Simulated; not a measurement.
# Chromium, simple cubic under r²SCAN: from relaxation to bulk modulus

What does r²SCAN give for chromium in the simple cubic structure? We relax it, solve it on a dense k-mesh, switch on spin-orbit coupling, then scale the cell to 7 volumes from 88 to 112 % of the relaxed one and try a fit of the equation of state. The start is ferromagnetic. The k-meshes are 13×13×13 for the relaxation; 22×22×22 for the dense run; 13×13×13 for spin-orbit coupling; 15×15×15 for the volumes.

This is Cr in the simple cubic structure; at room conditions it is bcc.

Method: DFT r2SCAN, plane waves (500 eV) with PAW, scalar-relativistic; PBE-made PAW files.

## 1. The starting structure

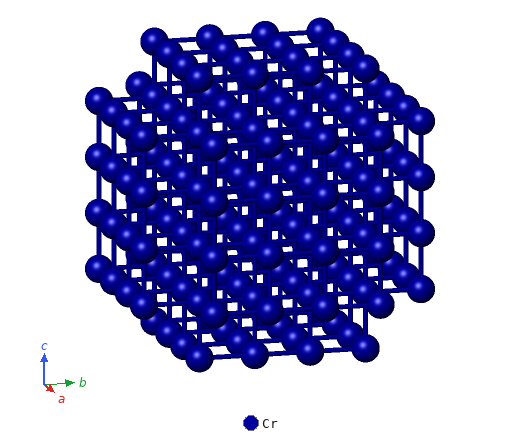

Start, viewed slightly off an axis; chromium blue. 3×3×3 cells are drawn. Any atoms on the faces are drawn again on the opposite ones, and bonded neighbours outside are added.

As a file:

```
CELL_PARAMETERS angstrom
2.34843 0.00000 0.00000
0.00000 2.34843 0.00000
0.00000 0.00000 2.34843
ATOMIC_POSITIONS crystal
Cr 0.00000 0.00000 0.00000
```

Starting moments (μB): +1.5.

## 2. Geometry optimisation

The input, input.yaml:

```yaml
crystal:
  lattice:
    - [2.3484326893, 0.0, 0.0]
    - [0.0, 2.3484326893, 0.0]
    - [0.0, 0.0, 2.3484326893]
  atoms:
    - { symbol: Cr, position: [0.0, 0.0, 0.0], spin: 1.5 }
hamiltonian:
  xc: r2scan
  pseudopotentials:
    kind: paw
    paw:
      Cr: "pseudopotentials/Cr.paw"
basis:
  ecutwfc: 500
  fft_grid_basis: typed
kpoints:
  mp_grid: { grid: [13, 13, 13], shift: [0, 0, 0] }
magnetization:
  spin_polarized: true
scf:
  occupations: { method: fermi_dirac, width: 0.05 }
relax:
  max_steps: 60
  f_tol: 0.01
  cell: {}
output:
  write_density: true
  write_potential: true
  elf: true
  volumetric_format: npy
```

The run is started by

```console
$ dft run input.yaml --threads 1 --pin off --max-ram 3584MiB --backend cpu --events-out ev --progress --plain --runs-dir out
```

Standard output:

```text
Engine: dft, x86_64-unknown-linux-gnu
Pseudopotentials: kind: paw
Pseudopotential: Cr, paw, valence charge 14, recommended cutoff 500 eV (meta_gga), <dir>
Functional definition: r2SCAN
  parameter k0 = 0.174
  parameter k1 = 0.065
  parameter a1 = 4.9479
  exchange = r2scan_x(k0 = k0, k1 = k1, a1 = a1)
  correlation = r2scan_c
Crystal: 1 atoms, lattice volume = 12.952 Å³
Basis set: ecut = 500 eV, 341 PW (Γ), exchange–correlation on 72×72×72 points (64 copies of the dense FFT grid, shifted against one another)
Bands: 12, of which v1, the nominal top of the filled ones, is band 7 counted from 1 (6 counted from 0)
Symmetry: 48 space group operations
Space group: Pm-3m (ITA 221), of the structure as read, at distance tolerance 2.3e-5 Å
Magnetic group: BNS 221.92 (UNI 1594), of the structure as read, at distance tolerance 2.3e-5 Å
k-points: 84 of 2197
Non-local potential: Cr, projectors of the file, l = 0: 3, l = 1: 2, l = 2: 3, l = 3: 1
PAW form: soft (Blöchl's): semilocal exchange-correlation on the pseudo side does not see the compensation charge
PAW frozen core: Cr, regenerated for the run's functional (the file was generated under x = pbe(κ = 0.804, μ = 0.2195149727645171), c = pbe(β = 0.06672455060314922))
PAW one-centre angular grid: Cr, 590 points (default); XC on 160 Gauss nodes
Initial density: superposition of atomic densities (chi_scale 0.1, normalization cell)
Starting moments: Σ|m| = 1.5 μB on 1 of 1 site
Initial wavefunctions: pseudopotential atomic-orbital guess
Functional: x = r2scan, c = r2scan; τ floored in thin density (d = 2e-4 eV/Å³)
SCF iter   1: F=—  HF=-3382.443024 eV  |F-HF|=—  |Δ(HF+E_count)|=         —  Δρ=1.21e-1 (↑1.21e-1 ↓6.54e-2)  dr2=3.52e0  dr2_τ=1.74e-2  dr2_m=1.57e-1  M=0.951 μB ∫|m|=0.958 μB  β_m=0.82  ethr=3.10e-3  ⟨swp⟩=3.6  Hψ=9369  notcnv=0
Mixer restart at iter 1: flushing history
preconditioner: auto → none  [metal: Δε(μ)=0.010 eV  Ē_g=9.620 eV  σ=0.050 eV  W_gap=0.05  n_scr=6 (ndim 8)  ℏωp=25.3 eV  f_vac=0.000  D(μ)=1.26/eV (n_scr^D=18)  sad-step TF]
SCF iter   2: F=—  HF=-3381.268861 eV  |F-HF|=—  |Δ(HF+E_count)|=    1.17e0  Δρ=5.33e-2 (↑5.33e-2 ↓4.41e-2)  dr2=1.04e0  dr2_τ=1.12e-2  dr2_m=9.39e-3  M=0.869 μB ∫|m|=0.893 μB  β_m=0.96  ethr=3.10e-3  ⟨swp⟩=2.8  Hψ=5097  notcnv=0  defer=87  κ⁻¹=1.0e0(r=1)
SCF iter   3: F=—  HF=-3381.141253 eV  |F-HF|=—  |Δ(HF+E_count)|=   1.28e-1  Δρ=1.82e-2 (↑1.81e-2 ↓1.82e-2)  dr2=6.14e-2  dr2_τ=2.19e-3  dr2_m=6.47e-3  M=0.695 μB ∫|m|=0.750 μB  β_m=1.00  ethr=3.10e-3  ⟨swp⟩=2.8  Hψ=4387  notcnv=0  defer=87  κ⁻¹=4.1e-2(r=2)
SCF iter   4: F=—  HF=-3381.556899 eV  |F-HF|=—  |Δ(HF+E_count)|=         —  Δρ=6.66e-2 (↑6.66e-2 ↓6.07e-2)  dr2=4.13e-2  dr2_τ=1.59e-2  dr2_m=4.60e-1  M=0.027 μB ∫|m|=0.075 μB  β_m=1.00  ethr=4.38e-4  ⟨swp⟩=2.2  Hψ=3351  notcnv=0  defer=78
Mixer restart at iter 4: flushing history
SCF iter   5: F=—  HF=-3381.363335 eV  |F-HF|=—  |Δ(HF+E_count)|=   1.94e-1  Δρ=1.24e-2 (↑1.24e-2 ↓9.44e-3)  dr2=4.99e-2  dr2_τ=3.89e-4  dr2_m=8.18e-4  M=0.079 μB ∫|m|=0.092 μB  β_m=0.30  ethr=3.57e-4  ⟨swp⟩=2.6  Hψ=4241  notcnv=0  defer=75
SCF iter   6: F=—  HF=-3381.351864 eV  |F-HF|=—  |Δ(HF+E_count)|=   1.15e-2  Δρ=3.45e-3 (↑3.45e-3 ↓2.12e-3)  dr2=2.87e-3  dr2_τ=1.01e-4  dr2_m=3.32e-4  M=0.076 μB ∫|m|=0.089 μB  β_m=0.49  ethr=3.56e-4  ⟨swp⟩=2.4  Hψ=3688  notcnv=0  defer=31  κ⁻¹=1.0e0(r=1)
SCF iter   7: F=—  HF=-3381.352840 eV  |F-HF|=—  |Δ(HF+E_count)|=   9.76e-4  Δρ=1.15e-3 (↑1.15e-3 ↓9.81e-4)  dr2=2.97e-4  dr2_τ=4.59e-6  dr2_m=6.60e-5  M=0.077 μB ∫|m|=0.086 μB  β_m=1.00  ethr=2.05e-5  ⟨swp⟩=2.0  Hψ=2905  notcnv=0  defer=34  κ⁻¹=6.6e-3(r=2)
SCF iter   8: F=—  HF=-3381.353270 eV  |F-HF|=—  |Δ(HF+E_count)|=   4.30e-4  Δρ=7.01e-4 (↑4.05e-4 ↓7.01e-4)  dr2=5.14e-5  dr2_τ=1.45e-6  dr2_m=2.52e-5  M=0.075 μB ∫|m|=0.079 μB  β_m=1.00  ethr=2.12e-6  ⟨swp⟩=2.4  Hψ=2869  notcnv=0  defer=37  κ⁻¹=1.4e-3(r=3)
SCF iter   9: F=—  HF=-3381.353328 eV  |F-HF|=—  |Δ(HF+E_count)|=   5.75e-5  Δρ=7.53e-4 (↑4.98e-4 ↓7.53e-4)  dr2=2.80e-5  dr2_τ=1.71e-6  dr2_m=4.10e-5  M=0.069 μB ∫|m|=0.073 μB  β_m=1.00  ethr=3.67e-7  ⟨swp⟩=2.0  Hψ=2350  notcnv=0  defer=37  κ⁻¹=1.4e-5(r=4)
SCF iter  10: F=—  HF=-3381.353380 eV  |F-HF|=—  |Δ(HF+E_count)|=   5.26e-5  Δρ=6.28e-4 (↑3.84e-4 ↓6.28e-4)  dr2=2.19e-5  dr2_τ=1.04e-6  dr2_m=2.68e-5  M=0.056 μB ∫|m|=0.059 μB  β_m=0.40  ethr=2.00e-7  ⟨swp⟩=2.2  Hψ=2751  notcnv=0  defer=37  κ⁻¹=1.1e-5(r=5)
SCF iter  11: F=—  HF=-3381.353404 eV  |F-HF|=—  |Δ(HF+E_count)|=   2.36e-5  Δρ=1.98e-4 (↑1.94e-4 ↓1.98e-4)  dr2=2.66e-7  dr2_τ=1.16e-7  dr2_m=4.45e-6  M=0.003 μB ∫|m|=0.005 μB  β_m=1.00  ethr=1.56e-7  ⟨swp⟩=2.1  Hψ=3229  notcnv=0  defer=37  κ⁻¹=1.5e-6(r=6)
SCF iter  12: F=—  HF=-3381.353431 eV  |F-HF|=—  |Δ(HF+E_count)|=   2.74e-5  Δρ=7.08e-5 (↑6.20e-5 ↓7.08e-5)  dr2=3.19e-7  dr2_τ=2.25e-8  dr2_m=3.56e-7  M=-0.003 μB ∫|m|=0.003 μB  β_m=0.89  ethr=1.90e-9  ⟨swp⟩=2.9  Hψ=3630  notcnv=0  defer=37  κ⁻¹=1.5e-6(r=7)
SCF iter  13: F=—  HF=-3381.353477 eV  |F-HF|=—  |Δ(HF+E_count)|=   4.54e-5  Δρ=2.92e-5 (↑2.47e-5 ↓2.92e-5)  dr2=5.28e-8  dr2_τ=6.84e-9  dr2_m=5.87e-8  M=0.000 μB ∫|m|=0.001 μB  β_m=1.00  ethr=1.90e-9  ⟨swp⟩=2.0  Hψ=3263  notcnv=0  defer=37  κ⁻¹=7.4e-7(r=8)
SCF iter  14: F=—  HF=-3381.353501 eV  |F-HF|=—  |Δ(HF+E_count)|=   2.43e-5  Δρ=1.13e-5 (↑1.13e-5 ↓7.45e-6)  dr2=5.91e-9  dr2_τ=9.95e-10  dr2_m=8.40e-9  M=0.004 μB ∫|m|=0.004 μB  β_m=1.00  ethr=3.77e-10  ⟨swp⟩=3.0  Hψ=4189  notcnv=0  defer=37  κ⁻¹=4.3e-6(r=8)
SCF iter  15: F=—  HF=-3381.353506 eV  |F-HF|=—  |Δ(HF+E_count)|=   5.29e-6  Δρ=1.20e-5 (↑8.78e-6 ↓1.20e-5)  dr2=2.98e-9  dr2_τ=3.39e-10  dr2_m=1.15e-8  M=0.005 μB ∫|m|=0.005 μB  β_m=1.00  ethr=4.22e-11  ⟨swp⟩=3.1  Hψ=4366  notcnv=0  defer=37  κ⁻¹=1.0e-5(r=8)
SCF iter  16: F=—  HF=-3381.353507 eV  |F-HF|=—  |Δ(HF+E_count)|=   3.54e-7  Δρ=8.83e-6 (↑8.83e-6 ↓8.79e-6)  dr2=7.66e-11  dr2_τ=2.90e-10  dr2_m=9.14e-9  M=0.004 μB ∫|m|=0.004 μB  β_m=1.00  ethr=2.13e-11  ⟨swp⟩=3.0  Hψ=3553  notcnv=0  defer=37  κ⁻¹=3.0e-6(r=8)
SCF iter  17: F=—  HF=-3381.353507 eV  |F-HF|=—  |Δ(HF+E_count)|=   3.54e-8  Δρ=8.94e-6 (↑8.94e-6 ↓8.86e-6)  dr2=3.96e-11  dr2_τ=3.05e-10  dr2_m=9.38e-9  M=0.003 μB ∫|m|=0.004 μB  β_m=1.00  ethr=1.00e-12  ⟨swp⟩=3.0  Hψ=3507  notcnv=0  defer=37  κ⁻¹=5.1e-8(r=8)
SCF iter  18: F=—  HF=-3381.353507 eV  |F-HF|=—  |Δ(HF+E_count)|=   1.17e-7  Δρ=6.01e-6 (↑5.08e-6 ↓6.01e-6)  dr2=8.10e-11  dr2_τ=1.23e-10  dr2_m=3.64e-9  M=0.002 μB ∫|m|=0.002 μB  β_m=1.00  ethr=1.00e-12  ⟨swp⟩=3.0  Hψ=3766  notcnv=0  defer=37  κ⁻¹=2.2e-8(r=8)
SCF iter  19: F=—  HF=-3381.353507 eV  |F-HF|=—  |Δ(HF+E_count)|=   5.24e-8  Δρ=3.41e-6 (↑3.04e-6 ↓3.41e-6)  dr2=2.14e-11  dr2_τ=3.80e-11  dr2_m=1.22e-9  M=0.001 μB ∫|m|=0.001 μB  β_m=1.00  ethr=1.00e-12  ⟨swp⟩=3.0  Hψ=3750  notcnv=0  defer=37  κ⁻¹=1.2e-6(r=8)
SCF iter  20: F=—  HF=-3381.353507 eV  |F-HF|=—  |Δ(HF+E_count)|=   2.45e-8  Δρ=5.08e-7 (↑1.78e-7 ↓5.08e-7)  dr2=1.88e-11  dr2_τ=4.65e-13  dr2_m=1.07e-11  M=0.000 μB ∫|m|=0.000 μB  β_m=1.00  ethr=1.00e-12  ⟨swp⟩=3.0  Hψ=3758  notcnv=0  defer=37  κ⁻¹=3.6e-6(r=8)
SCF iter  21: F=-3381.353507 eV  HF=-3381.353507 eV  |F-HF|=3.68e-10  |Δ(HF+E_count)|=  4.69e-10  Δρ=1.74e-7 (↑1.55e-7 ↓1.74e-7)  dr2=8.39e-12  dr2_τ=1.22e-13  dr2_m=2.94e-13  M=0.000 μB ∫|m|=0.000 μB  ethr=1.00e-12  ⟨swp⟩=3.0  Hψ=7610  notcnv=0
WARN: the starting moments were not kept: the SCF closed with an absolute magnetisation of 2.1e-4 μB, where they sum to 1.5 μB in size (1 site). That is at most 0.1 of that sum. Measured as dr2_m measures the in/out step, that magnetisation stands 4.5e-8 eV from none, at or under the dr2_threshold of 1.0e-7 eV: it is no larger than a step whose dr2_m would equal this threshold. The system may hold no moment; this SCF shows only that its start led to no more than that. To try another start: raise the starting moments (crystal.atoms[].spin, magnetization.per_species, magnetization.initial_magnetization, or on a non-collinear deck that types none of these the spinor_matrix: blocks that start its atoms; where the total moment is fixed, keep their sum and leave initial_magnetization as it is; typed ones take the place of any that the run laid by itself, positive ones on a crystal's lanthanoids without a Hubbard term where scf.initial_density.shell_occupations: [] is typed) or, if the notice of its spin-set hold's release reads "site moments contracting" or "site moments show no strong build", lengthen the hold (scf.mixing.spin_hold: { on: { confirm: 4 } }). Each may lead to a state that holds a moment. A second SCF, from the converged charge density, with the starting moments and any scf.initial_density.shell_occupations laid on it anew, would have followed, and was not run: the deck does not ask for one (magnetization.retry_lost_moments is false, the default). To let it run, set magnetization.retry_lost_moments: true and run the deck again, where that key's refused combinations let it; where memory then withholds it, that run's warning says so.
SCF 1 converged in 21 iterations: F = -3381.353507 eV  dr2 = 8.39e-12
relax step   1: F+E_penalty+E_count = -3381.35350677 eV  Δ(F+E_penalty+E_count) = +0.000e0 eV  max|allowed force component| = 0.000e0 eV/Å  Δτ_max = 0.0000 Å  P = -7.767 GPa  Ω = 12.952 Å³  (21 SCF iters, dr2 threshold 1.00e-7 eV, accepted)
[... 26 lines left out ...]
relax step   2: F+E_penalty+E_count = -3381.36553557 eV  Δ(F+E_penalty+E_count) = -1.203e-2 eV  max|allowed force component| = 0.000e0 eV/Å  Δτ_max = 0.0000 Å  P = -2.693 GPa  Ω = 12.594 Å³  energy of the carried Pulay correction = +2.042e-4 eV  (17 SCF iters, dr2 threshold 1.00e-7 eV, accepted)
[... 20 lines left out ...]
relax step   3: F+E_penalty+E_count = -3381.36708315 eV  Δ(F+E_penalty+E_count) = -1.548e-3 eV  max|allowed force component| = 0.000e0 eV/Å  Δτ_max = 0.0000 Å  P = +0.192 GPa  Ω = 12.412 Å³  energy of the carried Pulay correction = +3.103e-4 eV  (15 SCF iters, dr2 threshold 1.00e-7 eV, accepted)
[... 16 lines left out ...]
relax step   4: F+E_penalty+E_count = -3381.36708314 eV  Δ(F+E_penalty+E_count) = +1.505e-8 eV  max|allowed force component| = 0.000e0 eV/Å  Δτ_max = 0.0000 Å  P = -0.004 GPa  Ω = 12.424 Å³  energy of the carried Pulay correction = +3.033e-4 eV  (11 SCF iters, dr2 threshold 9.22e-8 eV, accepted)
[... 15 lines left out ...]
relax step   5: F+E_penalty+E_count = -3381.36680571 eV  Δ(F+E_penalty+E_count) = +2.774e-4 eV  max|allowed force component| = 0.000e0 eV/Å  Δτ_max = 0.0000 Å  P = -0.026 GPa  Ω = 12.424 Å³  stress off target by 2.59e-2 GPa  SCF on the basis re-selected at this cell (its energy is not comparable with the rows above)  (10 SCF iters)
basis re-selected at this cell: Δ(F+E_penalty+E_count) = +2.774e-4 eV, ΔP = -0.022 GPa vs the last step (what re-selecting the basis moved, of the pressure what is left beyond the Pulay correction that the steps carried, after the strain that the cell walked since its last selection, with what the two solves' SCF thresholds leave and, on support functions, any second-order correction that the steps lacked; it is no measure of the basis error at this ecutwfc). This SCF's stress stands 2.59e-2 GPa from its target on what of the cell is left free (relax.cell.stress_tol is 5.00e-2 GPa) and its largest allowed force component is 0.00e0 eV/Å (relax.f_tol is 1.00e-2 eV/Å): within both
SCF converged after 10 iterations
Stability not checked: this state was not tested for a lower state beside it, because the mixer in use, unlike msr1, does not test its closes by its own steps (another_mixer; see scf.mixing.algorithm and scf.lower_state_search)
Magnetization: -0.0000 μB (7.0000 up, 7.0000 down)
Absolute magnetization: 0.0000 μB (∫|ρ↑−ρ↓|, with the PAW one-centre terms)
Spin contamination: 0.0000 ħ² per cell (⟨S²⟩ above its minimum at these occupations)
Per-site moments (μB) at R_I (Å): [(-5.8257164979308044e-8, 0.9553814860601009)]
Free energy (F): -3381.366806 eV
Harris-Foulkes:  -3381.366806 eV  (|F-HF|=0.00e0)
Internal energy: -3381.355231 eV  (E = F + TS)
E sigma→0 (E₀):  -3381.361019 eV
Entropy (-TS):   -0.011574 eV (-11.574 meV/atom)
Fermi energy:    17.912761 eV
--- Per-component energies (eV) ---
  E_band       = -180.609867
  E_kinetic    = 345.621326
  E_local      = -1305.940502  (includes V_loc(G=0)·N_el)
  E_nonlocal   = 82.024387
  E_hartree    = 568.193144
  E_xc         = -137.315349
  E_vxc        = -200.013600  (∫ρ·V_xc dr)
  E_paw        = -1204.925332  (= ΣΔE_a)
  E_vpaw       = -251.433760  (= ΣTr[D̂ρ^β])
  E_aug_tail   = 0.000212  (compensation charges beyond the density's cutoff)
  E_vtau       = 12.745741  (kinetic-family band-sum trace: ∫τ·v_τ [+ j·A + Jᵃ·Aᵃ] dr)
  E_ewald      = -1728.740791
  E_core_change = -0.272327  (= ΣΔE_core)
  E_smearing   = -0.011574  (= −TS)
  E_closure    = 0.000000  (closes the sum)
  Σ components = -3381.366806   (vs F -3381.366806, Δ=0.00e0)
--- Forces (eV/Å), atoms counted from 1 ---
  atom   1  Cr    -0.00000000     0.00000000     0.00000000
  max |Σ_I F_I| component: 2.47e-32 eV/Å
--- Stress (GPa, compression-positive) ---
       -0.025941      -0.000000       0.000000
       -0.000000      -0.025941       0.000000
        0.000000       0.000000      -0.025941
  P = ⅓ Tr σ = -0.0259 GPa (-0.259 kbar)
--- Band table (eV; the first three rows and the last of 168) ---
  k-point 0 ↑: bands = ["-56.7636", "-26.2120", "-26.2120", "-26.2120", "9.8876", "14.2608", "14.2608", "20.6754", "20.6754", "20.6754", "38.9002", "38.9002"]
  k-point 1 ↑: bands = ["-56.7529", "-26.2827", "-26.2061", "-26.2061", "10.0904", "14.3052", "14.4107", "20.5356", "20.5356", "20.6860", "37.0673", "39.2003"]
  k-point 2 ↑: bands = ["-56.7231", "-26.4765", "-26.1898", "-26.1898", "10.6693", "14.4299", "14.8386", "20.1631", "20.1631", "20.7154", "34.0719", "40.0563"]
  k-point 83 ↓: bands = ["-56.2297", "-27.0497", "-27.0472", "-27.0472", "14.7638", "14.8778", "14.8778", "21.6708", "21.6708", "29.4921", "32.0254", "33.0429"]
--- Relaxed structure (4 steps of the walk, 4 accepted, 1 SCFs on fresh bases) ---
  F+E_penalty+E_count = -3381.36680571 eV   max|allowed force component| = 0.000e0 eV/Å   (the final SCF, on the basis selected at the relaxed cell)
  cell:  # Å, volume = 12.4239 Å³
    - [2.3160763298426685, 2.246918268451775e-34, -6.419766481290787e-35]
    - [2.246918268451775e-34, 2.3160763298426685, 0.0]
    - [1.925929944387236e-34, 0.0, 2.3160763298426685]
  atoms:
    - { symbol: Cr, position: [0.0, 0.0, 0.0] }
```

Wall time 44 s (1 thread of Intel Xeon Platinum 8259CL at 2.50GHz (Skylake/Cascade Lake), shared host); peak memory 0.46 GiB.

The walk, from the log:

| step | energy change (meV/atom) | largest force (eV/Å) | pressure (GPa) | volume (Å³/atom) |
| --- | --- | --- | --- | --- |
| 1 | 0.00 | 0.0000 | -7.77 | 12.952 |
| 2 | -12.03 | 0.0000 | -2.69 | 12.594 |
| 3 | -13.58 | 0.0000 | 0.19 | 12.412 |
| 4 | -13.58 | 0.0000 | 0.00 | 12.424 |
| 5 | -13.30 | 0.0000 | -0.03 | 12.424 |

Steps that repeat a cell are solved on a basis chosen anew, so their changes of energy are no gain of the relaxation.

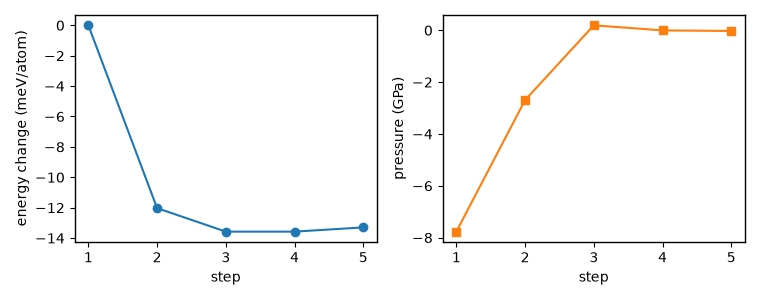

Energy and pressure over the accepted steps.

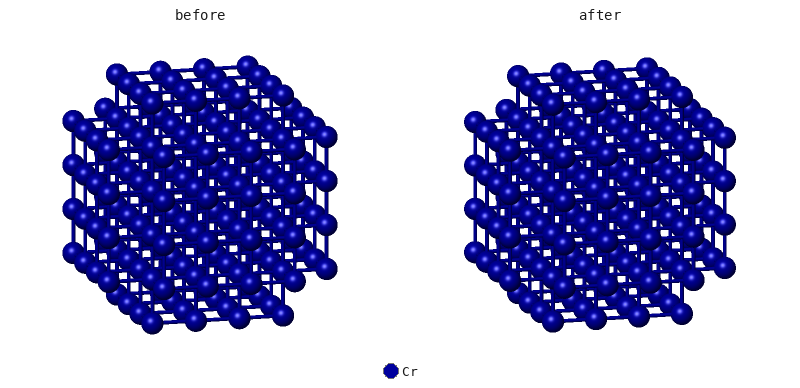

Before and after, at one scale. The cells drawn are those of the first picture.

The cell of the run, before and after:

|  | before | after | change |
| --- | --- | --- | --- |
| a (Å) | 2.348 | 2.316 | -1.4 % |
| b (Å) | 2.348 | 2.316 | -1.4 % |
| c (Å) | 2.348 | 2.316 | -1.4 % |
| volume (Å³/atom) | 12.952 | 12.424 | -4.1 % |
| shortest distance (Å) | 2.348 | 2.316 | -1.4 % |
| space group (spins left aside) | Pm-3m | Pm-3m | same |

## 3. Dense single point

The input, input.yaml:

```yaml
crystal:
  lattice:
    - [2.3160763298, 0.0, 0.0]
    - [0.0, 2.3160763298, 0.0]
    - [0.0, 0.0, 2.3160763298]
  atoms:
    - { symbol: Cr, position: [0.0, 0.0, 0.0], spin: 1.5 }
hamiltonian:
  xc: r2scan
  pseudopotentials:
    kind: paw
    paw:
      Cr: "pseudopotentials/Cr.paw"
basis:
  ecutwfc: 500
  fft_grid_basis: typed
kpoints:
  mp_grid: { grid: [22, 22, 22], shift: [0, 0, 0] }
magnetization:
  spin_polarized: true
scf:
  occupations: { method: fermi_dirac, width: 0.05 }
```

The run is started by

```console
$ dft run input.yaml --threads 1 --pin off --max-ram 3584MiB --backend cpu --events-out ev --progress --plain --runs-dir out
```

Standard output, shortened:

```text
[...]
Pseudopotentials: kind: paw
Pseudopotential: Cr, paw, valence charge 14, recommended cutoff 500 eV (meta_gga), <dir>
Functional definition: r2SCAN
[...]
Crystal: 1 atoms, lattice volume = 12.424 Å³
Basis set: ecut = 500 eV, 305 PW (Γ), exchange–correlation on 72×72×72 points (64 copies of the dense FFT grid, shifted against one another)
Bands: 12, of which v1, the nominal top of the filled ones, is band 7 counted from 1 (6 counted from 0)
Symmetry: 48 space group operations
Space group: Pm-3m (ITA 221), of the structure as read, at distance tolerance 2.3e-5 Å
[...]
WARN: the starting moments were not kept: the SCF closed with an absolute magnetisation of 2.0e-6 μB, where they sum to 1.5 μB in size (1 site). That is at most 0.1 of that sum. Measured as dr2_m measures the in/out step, that magnetisation stands 4.7e-12 eV from none, at or under the [...]
this state was not tested for a lower state beside it, because the mixer in use, unlike msr1, does not test its closes by its own steps (another_mixer; see scf.mixing.algorithm and scf.lower_state_search)
SCF converged after 21 iterations
Magnetization: 0.0000 μB (7.0000 up, 7.0000 down)
Absolute magnetization: 0.0000 μB (∫|ρ↑−ρ↓|, with the PAW one-centre terms)
Spin contamination: 0.0000 ħ² per cell (⟨S²⟩ above its minimum at these occupations)
Per-site moments (μB) at R_I (Å): [(1.8480428558265206e-6, 0.9553814860425)]
Free energy (F): -3381.362608 eV
[...]
E sigma→0 (E₀):  -3381.357080 eV
Entropy (-TS):   -0.011057 eV (-11.057 meV/atom)
Fermi energy:    17.891474 eV
[...]
```

It took 97 s on 1 thread of Intel Xeon Platinum 8259CL at 2.50GHz (Skylake/Cascade Lake), shared host; peak memory 0.53 GiB.

(Part 1 of 2 ends here.)
